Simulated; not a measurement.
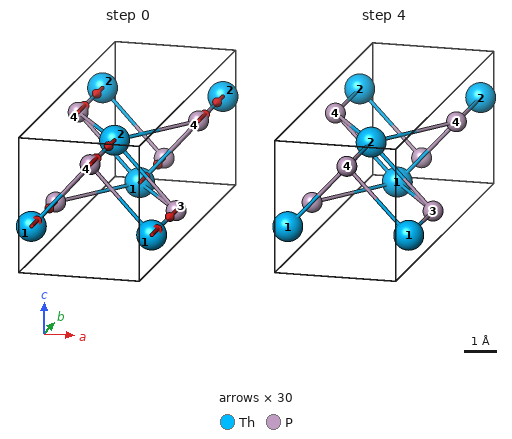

The structure of a crystal of ThP (built on the CrB type) before (left) and after (right) a relaxation, at one scale. The red arrows give the displacements (the part carried along by the change of the cell is left out), 30 times their true length.

A ball-and-stick model of the conventional cell (2 times the calculation's cell), seen slightly off an axis. Lengths and directions refer to the drawn axes.

Case: volume × 1.070.

Level of theory: DFT PBE, scalar-relativistic, plane waves, PAW.

Input file:
```yaml
crystal:
  lattice:
    - [1.9733590945, -5.8962088265, 0.0]
    - [1.9733590945, 5.8962088265, 0.0]
    - [0.0, 0.0, 4.4316637941]
  atoms:
    - { symbol: Th, position: [0.8694151531, 0.1305848469, 0.25] }
    - { symbol: Th, position: [0.1305848469, 0.8694151531, 0.75] }
    - { symbol: P, position: [0.6161354324, 0.3838645676, 0.25] }
    - { symbol: P, position: [0.3838645676, 0.6161354324, 0.75] }
basis:
  ecutwfc: 420
  ecutrho_ratio: 4
kpoints:
  mp_grid: { grid: [10, 10, 8] }
hamiltonian:
  xc: pbe
scf:
  occupations: { method: gaussian, width: 0.05 }
output:
  forces: true
  stress: true
  eigenvalues: true
relax:
  f_tol: 0.01
  max_steps: 40
  cell: { stress_tol: 0.1, fix: [volume] }
```

> What changed between the two?

The energy falls by 3.1 meV per atom in 3 accepted moves (4 points after the start). The largest force component goes from 0.078 to 0.0042 eV/Å. Pressure: −5.41 GPa at the start and −3.94 GPa at the end. The SCF was repeated once at an unchanged geometry on a basis and grid sized afresh for the cell, which shifted the energy by less than 0.05 meV per atom at most. The largest moves relative to the cell, 0.036 Å, are those of P3 and P4. P4 goes along +b. Largest moves by element: P 0.036 Å, Th 0.033 Å. The drawn cell changes at constant volume: a 3.947 → 3.966 Å (+0.5 %), b 11.792 → 11.991 Å (+1.7 %), c 4.432 → 4.337 Å (−2.1 %). Near-neighbour distances that change, for instance: Th1–P3 3.516 → 3.619 Å, Th1–P4 2.972 → 2.944 Å, Th1–P3 (another image) 2.987 → 2.968 Å. The space group stays Cmcm (No. 63).

Timing: the PBE fixed-volume relaxation behind this (4 atoms in its input) took 95 s of wall time on 2 threads (processor not recorded). The program was a development build.
